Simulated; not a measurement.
# 58SiO₂–18CaO–13BaO–11Na₂O (mol %) glass before and after relaxation

A 58SiO₂–18CaO–13BaO–11Na₂O (mol %) glass at 3.06 g/cm³. 102 atoms were held at 4000 K as a melt, then quenched to 300 K at 50 K/ps, with the pair potential of Pedone and co-workers (2006). After that the atoms were relaxed with LDA in the fixed cell. At this density LDA finds a pressure of −2.9 GPa: the cell would rather shrink. The plots compare the cell that the potential left with the relaxed one, as smoothed shares.

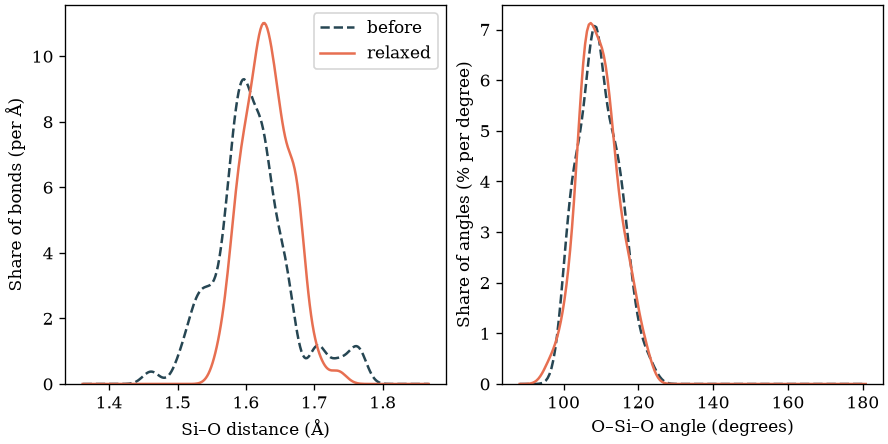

The mean Si–O bond goes from 1.609 to 1.631 Å, and its spread from 0.056 to 0.034 Å. The O–Si–O angles average 109.3° before and 109.3° after, with standard deviations of 5.3° and 5.3°. The relaxation frees 96 meV per atom; the start was a snapshot at 300 K, so about 39 meV of it is heat, and part of the first spread is thermal motion. No Si atom changes its number of O neighbours.

Unless a measurement is named, the values are calculated.

Wall times of the underlying runs (LDA, Ba5Na8Ca7Si22O60, 102 atoms, k-mesh 1×1×1, cutoff 420 eV), all on 4 threads of Intel Xeon Platinum 8175M at 2.50GHz (Skylake/Cascade Lake), shared host:

| run | wall time |
| --- | --- |
| SCF | 28 s |
| relaxation of atoms | 3.4 min |
